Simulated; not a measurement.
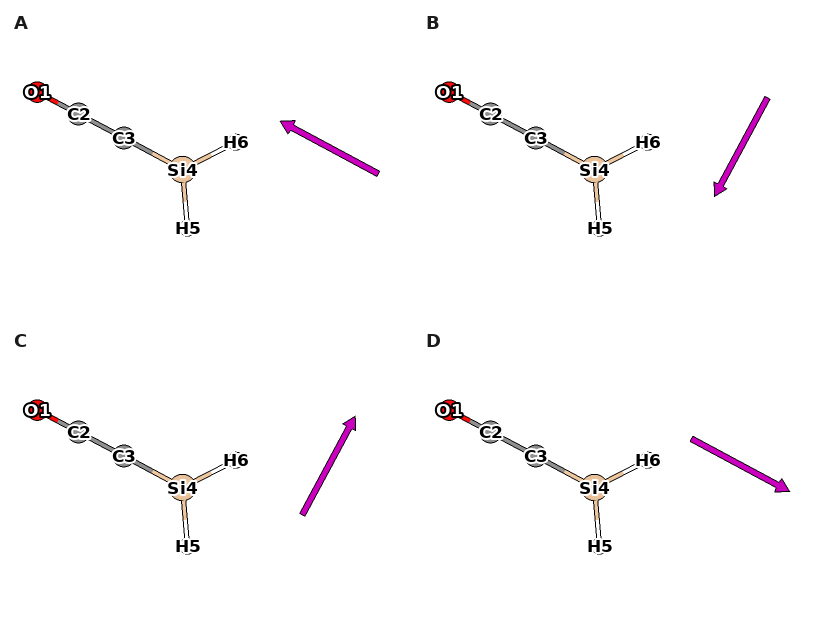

The same molecule four times, each with an arrow. The computed structure is the end point of a PBE0-D4/def2-TZVP optimisation. No frequency run is at hand to confirm it as a minimum. Level of theory: RKS PBE0-D4/def2-TZVP.

**Which arrow points along the dipole moment, from the negative to the positive end?**

D. The dipole moment is 3.89 D; it points from the side of O1 to the side of H5, H6 (the outermost atoms at the two ends).

The PBE0-D4/def2-TZVP run behind this (6 atoms in its input) needed 12 s (wall time) on 2 threads of Arm Neoverse V1. The host was shared, and the program was a development build.
